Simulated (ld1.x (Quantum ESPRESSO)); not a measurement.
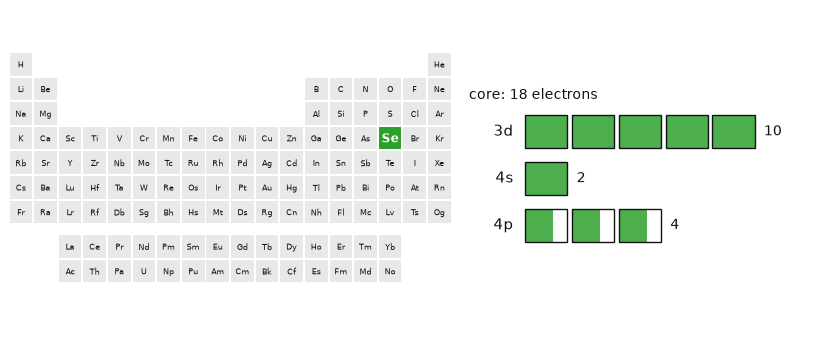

*Left, the place of selenium in the periodic table; right, the valence shells of the reference configuration: a box for each of the 2l + 1 orbitals, shaded by the share of the shell that is filled, with the electron count at the right.*

## Se: pseudopotential generation (part 1 of 2)

- system: selenium (Se, Z = 34), core [Ar], reference valence 3d10 4s2 4p4, valence charge 16.
- method: RRKJ potential, PBEsol, fully relativistic, made with ld1.x (Quantum ESPRESSO) 7.5

**Input**
```
 &input
   title='Se', zed=34., rel=2, dft='PBESOL', iswitch=3,
   config='[Ar] 3d10 4s2 4p4', rel_dist='average',
   nld=5, rlderiv=2.00, eminld=-6.0, emaxld=5.0, deld=0.02
 /
 &inputp
   pseudotype=2, tm=.false., lloc=2,
   nlcc=.true., rcore=0.60,
   file_pseudopw='Se.UPF', file_wfcaegen='ae.wfc', file_wfcncgen='nc.wfc', file_beta='beta', file_chi='chi'
 /
3
4S  1  0   2.00   0.00  1.30  1.30  0.0
4P  2  1   4.00   0.00  1.85  1.85  0.0
3D  3  2  10.00   0.00  0.95  0.95  0.0
 &test
   configts(1)='3d10 4s2 4p4'
 /
```

**Input of the test run**
```
 &input
   title='Se', zed=34., rel=2, dft='PBESOL', iswitch=2,
   config='[Ar] 3d10 4s2 4p4', rel_dist='average'
 /
 &test
   file_pseudo='Se.UPF', nconf=8,
   configts(1)='3d10 4s2 4p4',
   configts(2)='3d10 4s2 4p3',
   configts(3)='3d10 4s2 4p2',
   configts(4)='3d10 4s2 4p1',
   configts(5)='3d10 4s0 4p6',
   configts(6)='3d10 4s2 4p3.5',
   configts(7)='3d9 4s2 4p5',
   configts(8)='3d10 4s1 4p4'
 /
```

Hardware: 1 CPU thread, shared host.

Command:
```bash
ld1.x < Se.in > Se.out
```

**Output**
```
     Program LD1 v.7.5
     --------------------------- All-electron run ----------------------------

     Se
     dirac relativistic calculation

     atomic number is 34.00
     dft =PBESOL   lsd =0 sic =0 latt =0  beta=0.20 tr2=1.0E-14
     Exchange-correlation= PBESOL
                           (   1   4  10   8   0   0   0)
     mesh =1211 r(mesh) =  99.34906 a.u. xmin = -7.00 dx = 0.01250
     1 Ry =  13.60569312 eV, c = 137.03599908

     n l j   nl                  e(Ry)          e(Ha)          e(eV)
     Spin orbit split results
     1 0 0.5 1S 1( 2.00)      -918.0857      -459.0428    -12491.1917
     2 0 0.5 2S 1( 2.00)      -117.9819       -58.9909     -1605.2253
     2 1 0.5 2P 1( 2.00)      -105.8676       -52.9338     -1440.4015
     2 1 1.5 2P 1( 4.00)      -102.8020       -51.4010     -1398.6918
     3 0 0.5 3S 1( 2.00)       -15.6558        -7.8279      -213.0078
     3 1 0.5 3P 1( 2.00)       -11.5150        -5.7575      -156.6689
     3 1 1.5 3P 1( 4.00)       -11.0832        -5.5416      -150.7952
     3 2 1.5 3D 1( 4.00)        -3.9420        -1.9710       -53.6340
     3 2 2.5 3D 1( 6.00)        -3.8763        -1.9381       -52.7391
     4 0 0.5 4S 1( 2.00)        -1.2706        -0.6353       -17.2867
     4 1 0.5 4P 1( 1.33)        -0.4973        -0.2486        -6.7656
     4 1 1.5 4P 1( 2.67)        -0.4694        -0.2347        -6.3869
     Averaged results
     1 0     1S 1( 2.00)      -918.0857      -459.0428    -12491.1917
     2 0     2S 1( 2.00)      -117.9819       -58.9909     -1605.2253
     2 1     2P 1( 6.00)      -103.8238       -51.9119     -1412.5951
     3 0     3S 1( 2.00)       -15.6558        -7.8279      -213.0078
     3 1     3P 1( 6.00)       -11.2271        -5.6136      -152.7531
     3 2     3D 1(10.00)        -3.9026        -1.9513       -53.0970
     4 0     4S 1( 2.00)        -1.2706        -0.6353       -17.2867
     4 1     4P 1( 4.00)        -0.4787        -0.2394        -6.5131

     final scf error:  6.8E-15 reached in  38 iterations

     Etot =   -4856.901468 Ry,   -2428.450734 Ha,  -66081.510904 eV

     Ekin =    4972.855894 Ry,    2486.427947 Ha,   67659.151240 eV
     Encl =  -11730.810809 Ry,   -5865.405405 Ha, -159605.811956 eV
     Eh   =    2073.478857 Ry,    1036.739429 Ha,   28211.117026 eV
     Exc  =    -172.425410 Ry,     -86.212705 Ha,   -2345.967214 eV

     normalization and overlap integrals

     s(1S/1S) =  1.000000  <r> =   0.0441  <r2> =    0.0026  r(max) =   0.0287
     s(2S/2S) =  1.000000  <r> =   0.1958  <r2> =    0.0453  r(max) =   0.1651
     s(2P/2P) =  1.000000  <r> =   0.1686  <r2> =    0.0349  r(max) =   0.1302
     s(2P/2P) =  1.000000  <r> =   0.1724  <r2> =    0.0364  r(max) =   0.1335
     s(3S/3S) =  1.000000  <r> =   0.5744  <r2> =    0.3801  r(max) =   0.5021
     s(3P/3P) =  1.000000  <r> =   0.5828  <r2> =    0.3988  r(max) =   0.4959
     s(3P/3P) =  1.000000  <r> =   0.5934  <r2> =    0.4133  r(max) =   0.5021
     s(3D/3D) =  1.000000  <r> =   0.6283  <r2> =    0.4942  r(max) =   0.4487
     s(3D/3D) =  1.000000  <r> =   0.6327  <r2> =    0.5012  r(max) =   0.4544
     s(4S/4S) =  1.000000  <r> =   1.7948  <r2> =    3.7061  r(max) =   1.5085
     s(4P/4P) =  1.000000  <r> =   2.2632  <r2> =    6.0565  r(max) =   1.7747
     s(4P/4P) =  1.000000  <r> =   2.3142  <r2> =    6.3374  r(max) =   1.8196

     ------------------------ End of All-electron run ------------------------

     --------------------- Generating NC pseudopotential ---------------------

      Generating local pot.: lloc=2, j= 1.50, matching radius rcloc =   0.9500

      Generating local pot.: lloc=2, j= 2.50, matching radius rcloc =   0.9500

      Computing core charge for nlcc:

       r > 0.61 : true rho core
       r < 0.61 : rho core = a sin(br)/r    a=  33.95  b=   3.93

      Integrated core pseudo-charge :   8.65

     Fully relativistic calculation: |psi|^2

     Wfc 4S LC norm =  0.99990396 SC norm =  0.00009228 missing  0.00000376

     Wfc 4P LC norm =  0.99993861 SC norm =  0.00006108 missing  0.00000031

     Wfc 4P LC norm =  0.99994111 SC norm =  0.00005153 missing  0.00000737

      Wfc   4S  rcut= 1.315  Estimated cut-off energy=       69.92 Ry
      This function has    0 nodes for 0 < r <    1.315

      Wfc   4P  rcut= 1.866  Estimated cut-off energy=       50.04 Ry
      This function has    0 nodes for 0 < r <    1.866

      Wfc   4P  rcut= 1.866  Estimated cut-off energy=       49.97 Ry
      This function has    0 nodes for 0 < r <    1.866

     ------------------- End of pseudopotential generation -------------------

     --------------------------- All-electron run ----------------------------

     Se
     dirac relativistic calculation

     atomic number is 34.00
     dft =PBESOL   lsd =0 sic =0 latt =0  beta=0.20 tr2=1.0E-14
     Exchange-correlation= PBESOL
                           (   1   4  10   8   0   0   0)
     mesh =1211 r(mesh) =  99.34906 a.u. xmin = -7.00 dx = 0.01250
     1 Ry =  13.60569312 eV, c = 137.03599908

     n l j   nl                  e(Ry)          e(Ha)          e(eV)
     Spin orbit split results
     1 0 0.5 1S 1( 2.00)      -918.0857      -459.0428    -12491.1917
     2 0 0.5 2S 1( 2.00)      -117.9819       -58.9909     -1605.2253
     2 1 0.5 2P 1( 2.00)      -105.8676       -52.9338     -1440.4015
     2 1 1.5 2P 1( 4.00)      -102.8020       -51.4010     -1398.6918
     3 0 0.5 3S 1( 2.00)       -15.6558        -7.8279      -213.0078
     3 1 0.5 3P 1( 2.00)       -11.5150        -5.7575      -156.6689
     3 1 1.5 3P 1( 4.00)       -11.0832        -5.5416      -150.7952
     3 2 1.5 3D 1( 4.00)        -3.9420        -1.9710       -53.6340
     3 2 2.5 3D 1( 6.00)        -3.8763        -1.9381       -52.7391
     4 0 0.5 4S 1( 2.00)        -1.2706        -0.6353       -17.2867
     4 1 0.5 4P 1( 1.33)        -0.4973        -0.2486        -6.7656
     4 1 1.5 4P 1( 2.67)        -0.4694        -0.2347        -6.3869
     Averaged results
     1 0     1S 1( 2.00)      -918.0857      -459.0428    -12491.1917
     2 0     2S 1( 2.00)      -117.9819       -58.9909     -1605.2253
     2 1     2P 1( 6.00)      -103.8238       -51.9119     -1412.5951
     3 0     3S 1( 2.00)       -15.6558        -7.8279      -213.0078
     3 1     3P 1( 6.00)       -11.2271        -5.6136      -152.7531
     3 2     3D 1(10.00)        -3.9026        -1.9513       -53.0970
     4 0     4S 1( 2.00)        -1.2706        -0.6353       -17.2867
     4 1     4P 1( 4.00)        -0.4787        -0.2394        -6.5131

     final scf error:  6.8E-15 reached in  38 iterations

     Etot =   -4856.901468 Ry,   -2428.450734 Ha,  -66081.510904 eV

     Ekin =    4972.855894 Ry,    2486.427947 Ha,   67659.151240 eV
     Encl =  -11730.810809 Ry,   -5865.405405 Ha, -159605.811956 eV
     Eh   =    2073.478857 Ry,    1036.739429 Ha,   28211.117026 eV
     Exc  =    -172.425410 Ry,     -86.212705 Ha,   -2345.967214 eV

     normalization and overlap integrals

     s(1S/1S) =  1.000000  <r> =   0.0441  <r2> =    0.0026  r(max) =   0.0287
     s(2S/2S) =  1.000000  <r> =   0.1958  <r2> =    0.0453  r(max) =   0.1651
     s(2P/2P) =  1.000000  <r> =   0.1686  <r2> =    0.0349  r(max) =   0.1302
     s(2P/2P) =  1.000000  <r> =   0.1724  <r2> =    0.0364  r(max) =   0.1335
     s(3S/3S) =  1.000000  <r> =   0.5744  <r2> =    0.3801  r(max) =   0.5021
     s(3P/3P) =  1.000000  <r> =   0.5828  <r2> =    0.3988  r(max) =   0.4959
     s(3P/3P) =  1.000000  <r> =   0.5934  <r2> =    0.4133  r(max) =   0.5021
     s(3D/3D) =  1.000000  <r> =   0.6283  <r2> =    0.4942  r(max) =   0.4487
     s(3D/3D) =  1.000000  <r> =   0.6327  <r2> =    0.5012  r(max) =   0.4544
     s(4S/4S) =  1.000000  <r> =   1.7948  <r2> =    3.7061  r(max) =   1.5085
     s(4P/4P) =  1.000000  <r> =   2.2632  <r2> =    6.0565  r(max) =   1.7747
     s(4P/4P) =  1.000000  <r> =   2.3142  <r2> =    6.3374  r(max) =   1.8196

     ------------------------ End of All-electron run ------------------------

     Computing logarithmic derivative in   1.99852
     Computing logarithmic derivative in   1.99852
     Computing the partial wave expansion
     R is outside the sphere for l=    0 j= 0.50
     R is outside the sphere for l=    1 j= 0.50
     R is outside the sphere for l=    1 j= 1.50
       no projector for channel:   2
       no projector for channel:   2

     ---------------------- Testing the pseudopotential ----------------------

     Se
     dirac relativistic calculation

     atomic number is 34.00   valence charge is 16.00
     dft =PBESOL   lsd =0 sic =0 latt =0  beta=0.20 tr2=1.0E-14
     mesh =1211 r(mesh) =  99.34906 xmin = -7.00 dx = 0.01250

     n l  j  nl             e AE (Ry)       e PS (Ry)    De AE-PS (Ry)
     3 2 1.5 3D   1( 4.00)       -3.94202       -3.90247       -0.03955  !
     3 2 2.5 3D   1( 6.00)       -3.87625       -3.90247        0.02622  !
     1 0 0.5 4S   1( 2.00)       -1.27055       -1.27056        0.00001
     2 1 0.5 4P   1( 1.33)       -0.49726       -0.49726       -0.00000
     2 1 1.5 4P   1( 2.67)       -0.46943       -0.46943        0.00000

     eps = 9.2E-15  iter = 27

     Etot =   -4856.901468 Ry,   -2428.450734 Ha,  -66081.510904 eV
     Etotps =  -281.132438 Ry,    -140.566219 Ha,   -3825.001673 eV

     Ekin =     318.090559 Ry,     159.045279 Ha,    4327.842529 eV
     Encl =    -766.517920 Ry,    -383.258960 Ha,  -10429.007597 eV
     Ehrt =     221.573576 Ry,     110.786788 Ha,    3014.662076 eV
     Ecxc =     -58.833940 Ry,     -29.416970 Ha,    -800.476534 eV
     (Ecc =     -21.019759 Ry,     -10.509880 Ha,    -285.988392 eV)
     Epseu=       4.555288 Ry,       2.277644 Ha,      61.977853 eV

     ---------------------- End of pseudopotential test ----------------------
```

**Output of the test run (extracts)**
```
     ---------------------- Testing the pseudopotential ----------------------

     Se
     dirac relativistic calculation

     atomic number is 34.00   valence charge is 16.00
     dft =PBESOL   lsd =0 sic =0 latt =0  beta=0.20 tr2=1.0E-14
     mesh =1211 r(mesh) =  99.34906 xmin = -7.00 dx = 0.01250

     n l  j  nl             e AE (Ry)       e PS (Ry)    De AE-PS (Ry)
     3 2 1.5 3D   1( 4.00)       -3.94202       -3.90247       -0.03955  !
     3 2 2.5 3D   1( 6.00)       -3.87625       -3.90247        0.02622  !
     1 0 0.5 4S   1( 2.00)       -1.27055       -1.27056        0.00001
     2 1 0.5 4P   1( 1.33)       -0.49726       -0.49726       -0.00000
     2 1 1.5 4P   1( 2.67)       -0.46943       -0.46943        0.00000

     eps = 6.8E-15  iter = 31

     Etot =   -4856.901468 Ry,   -2428.450734 Ha,  -66081.510903 eV
     Etotps =  -281.132439 Ry,    -140.566220 Ha,   -3825.001693 eV

     Ekin =     318.090556 Ry,     159.045278 Ha,    4327.842490 eV
     Encl =    -766.517919 Ry,    -383.258960 Ha,  -10429.007583 eV
     Ehrt =     221.573576 Ry,     110.786788 Ha,    3014.662080 eV
     Ecxc =     -58.833940 Ry,     -29.416970 Ha,    -800.476533 eV
     (Ecc =     -21.019759 Ry,     -10.509880 Ha,    -285.988392 eV)
     Epseu=       4.555288 Ry,       2.277644 Ha,      61.977853 eV

     ---------------------- End of pseudopotential test ----------------------

     ---------------------- Testing the pseudopotential ----------------------

     Se
     dirac relativistic calculation

     atomic number is 34.00   valence charge is 16.00
     dft =PBESOL   lsd =0 sic =0 latt =0  beta=0.20 tr2=1.0E-14
     mesh =1211 r(mesh) =  99.34906 xmin = -7.00 dx = 0.01250

     n l  j  nl             e AE (Ry)       e PS (Ry)    De AE-PS (Ry)
     3 2 1.5 3D   1( 4.00)       -4.71305       -4.66574       -0.04731  !
     3 2 2.5 3D   1( 6.00)       -4.64720       -4.66574        0.01853  !
     1 0 0.5 4S   1( 2.00)       -1.97491       -1.97426       -0.00064
     2 1 0.5 4P   1( 1.00)       -1.15523       -1.15479       -0.00043
     2 1 1.5 4P   1( 2.00)       -1.12239       -1.12199       -0.00040

     eps = 9.3E-15  iter = 27

     Etot =   -4856.103722 Ry,   -2428.051861 Ha,  -66070.657021 eV
     Etotps =  -280.334863 Ry,    -140.167431 Ha,   -3814.150113 eV
     dEtot_ae =       0.797746 Ry
     dEtot_ps =       0.797576 Ry,   Delta E=       0.000169 Ry

     Ekin =     317.702204 Ry,     158.851102 Ha,    4322.558687 eV
     Encl =    -754.382754 Ry,    -377.191377 Ha,  -10263.900249 eV
     Ehrt =     210.071262 Ry,     105.035631 Ha,    2858.165124 eV
     Ecxc =     -58.265197 Ry,     -29.132598 Ha,    -792.738388 eV
     (Ecc =     -21.019759 Ry,     -10.509880 Ha,    -285.988392 eV)
     Epseu=       4.539623 Ry,       2.269811 Ha,      61.764713 eV

     ---------------------- End of pseudopotential test ----------------------

     ---------------------- Testing the pseudopotential ----------------------

     Se
     dirac relativistic calculation

     atomic number is 34.00   valence charge is 16.00
     dft =PBESOL   lsd =0 sic =0 latt =0  beta=0.20 tr2=1.0E-14
     mesh =1211 r(mesh) =  99.34906 xmin = -7.00 dx = 0.01250

     n l  j  nl             e AE (Ry)       e PS (Ry)    De AE-PS (Ry)
     3 2 1.5 3D   1( 4.00)       -5.61070       -5.54962       -0.06108  !
     3 2 2.5 3D   1( 6.00)       -5.54471       -5.54962        0.00491
     1 0 0.5 4S   1( 2.00)       -2.76807       -2.76620       -0.00187
     2 1 0.5 4P   1( 0.67)       -1.89910       -1.89760       -0.00149
     2 1 1.5 4P   1( 1.33)       -1.86090       -1.85949       -0.00141

     eps = 1.4E-15  iter = 24

     Etot =   -4854.606397 Ry,   -2427.303198 Ha,  -66050.284867 eV
     Etotps =  -278.838407 Ry,    -139.419203 Ha,   -3793.789794 eV
     dEtot_ae =       2.295071 Ry
     dEtot_ps =       2.294032 Ry,   Delta E=       0.001039 Ry

     Ekin =     317.140634 Ry,     158.570317 Ha,    4314.918139 eV
     Encl =    -740.394305 Ry,    -370.197153 Ha,  -10073.577707 eV
     Ehrt =     197.599194 Ry,      98.799597 Ha,    2688.473991 eV
     Ecxc =     -57.615782 Ry,     -28.807891 Ha,    -783.902643 eV
     (Ecc =     -21.019759 Ry,     -10.509880 Ha,    -285.988392 eV)
     Epseu=       4.431853 Ry,       2.215926 Ha,      60.298426 eV

     ---------------------- End of pseudopotential test ----------------------

     ---------------------- Testing the pseudopotential ----------------------

     Se
     dirac relativistic calculation

     atomic number is 34.00   valence charge is 16.00
     dft =PBESOL   lsd =0 sic =0 latt =0  beta=0.20 tr2=1.0E-14
     mesh =1211 r(mesh) =  99.34906 xmin = -7.00 dx = 0.01250

     n l  j  nl             e AE (Ry)       e PS (Ry)    De AE-PS (Ry)
     3 2 1.5 3D   1( 4.00)       -6.61285       -6.93297        0.32012  !
     3 2 2.5 3D   1( 6.00)       -6.54662       -6.93297        0.38635  !
     1 0 0.5 4S   1( 2.00)       -3.62796       -3.96542        0.33746  !
     2 1 0.5 4P   1( 0.33)       -2.70844       -3.06856        0.36011  !
     2 1 1.5 4P   1( 0.67)       -2.66451       -3.11084        0.44633  !

     eps = 1.5E-01  iter =201

     Etot =   -4852.334730 Ry,   -2426.167365 Ha,  -66019.377272 eV
     Etotps =  -282.113096 Ry,    -141.056548 Ha,   -3838.344211 eV
     dEtot_ae =       4.566738 Ry
     dEtot_ps =      -0.980657 Ry,   Delta E=       5.547395 Ry

     Ekin =     311.985074 Ry,     155.992537 Ha,    4244.773174 eV
     Encl =    -725.778158 Ry,    -362.889079 Ha,   -9874.714894 eV
     Ehrt =     185.077617 Ry,      92.538808 Ha,    2518.109258 eV
     Ecxc =     -56.979050 Ry,     -28.489525 Ha,    -775.239464 eV
     (Ecc =     -21.019759 Ry,     -10.509880 Ha,    -285.988392 eV)
     Epseu=       3.581421 Ry,       1.790711 Ha,      48.727715 eV

     ---------------------- End of pseudopotential test ----------------------

     ---------------------- Testing the pseudopotential ----------------------

     Se
     dirac relativistic calculation

     atomic number is 34.00   valence charge is 16.00
     dft =PBESOL   lsd =0 sic =0 latt =0  beta=0.20 tr2=1.0E-14
     mesh =1211 r(mesh) =  99.34906 xmin = -7.00 dx = 0.01250

     n l  j  nl             e AE (Ry)       e PS (Ry)    De AE-PS (Ry)
     3 2 1.5 3D   1( 4.00)       -4.17034       -4.14190       -0.02844  !
     3 2 2.5 3D   1( 6.00)       -4.10437       -4.14190        0.03753  !
     1 0 0.5 4S   1( 0.00)       -1.38804       -1.38976        0.00171
     2 1 0.5 4P   1( 2.00)       -0.58670       -0.58660       -0.00010
     2 1 1.5 4P   1( 4.00)       -0.55610       -0.55585       -0.00025

     eps = 9.6E-15  iter = 27

     Etot =   -4855.287105 Ry,   -2427.643553 Ha,  -66059.546380 eV
     Etotps =  -279.516308 Ry,    -139.758154 Ha,   -3803.013108 eV
     dEtot_ae =       1.614363 Ry
     dEtot_ps =       1.616131 Ry,   Delta E=      -0.001768 Ry

     Ekin =     320.213400 Ry,     160.106700 Ha,    4356.725254 eV
     Encl =    -762.901275 Ry,    -381.450638 Ha,  -10379.800633 eV
     Ehrt =     218.565370 Ry,     109.282685 Ha,    2973.733354 eV
     Ecxc =     -58.612970 Ry,     -29.306485 Ha,    -797.470090 eV
     (Ecc =     -21.019759 Ry,     -10.509880 Ha,    -285.988392 eV)
     Epseu=       3.219168 Ry,       1.609584 Ha,      43.799007 eV

     ---------------------- End of pseudopotential test ----------------------

     ---------------------- Testing the pseudopotential ----------------------

     Se
     dirac relativistic calculation

     atomic number is 34.00   valence charge is 16.00
     dft =PBESOL   lsd =0 sic =0 latt =0  beta=0.20 tr2=1.0E-14
     mesh =1211 r(mesh) =  99.34906 xmin = -7.00 dx = 0.01250

     n l  j  nl             e AE (Ry)       e PS (Ry)    De AE-PS (Ry)
     3 2 1.5 3D   1( 4.00)       -4.30973       -4.26701       -0.04273  !
     3 2 2.5 3D   1( 6.00)       -4.24393       -4.26701        0.02307  !
     1 0 0.5 4S   1( 2.00)       -1.60973       -1.60948       -0.00025
     2 1 0.5 4P   1( 1.17)       -0.81381       -0.81365       -0.00015
     2 1 1.5 4P   1( 2.33)       -0.78351       -0.78338       -0.00014

     eps = 3.4E-15  iter = 28

     Etot =   -4856.584517 Ry,   -2428.292258 Ha,  -66077.198564 eV
     Etotps =  -280.815519 Ry,    -140.407759 Ha,   -3820.689774 eV
     dEtot_ae =       0.316951 Ry
     dEtot_ps =       0.316920 Ry,   Delta E=       0.000031 Ry

     Ekin =     317.920140 Ry,     158.960070 Ha,    4325.523856 eV
     Encl =    -760.715127 Ry,    -380.357563 Ha,  -10350.056571 eV
     Ehrt =     215.984987 Ry,     107.992493 Ha,    2938.625449 eV
     Ecxc =     -58.562507 Ry,     -29.281254 Ha,    -796.783500 eV
     (Ecc =     -21.019759 Ry,     -10.509880 Ha,    -285.988392 eV)
     Epseu=       4.556989 Ry,       2.278494 Ha,      62.000991 eV

     ---------------------- End of pseudopotential test ----------------------
```

(Continued in part 2.) Outcome of the run: generated, with a ghost state; no spin-orbit splitting in 3d; the pseudo-atom misses its reference levels by up to 0.54 eV (3d).

Cost: the calculation behind this took 8.5 s (wall time) on one thread (processor not recorded).
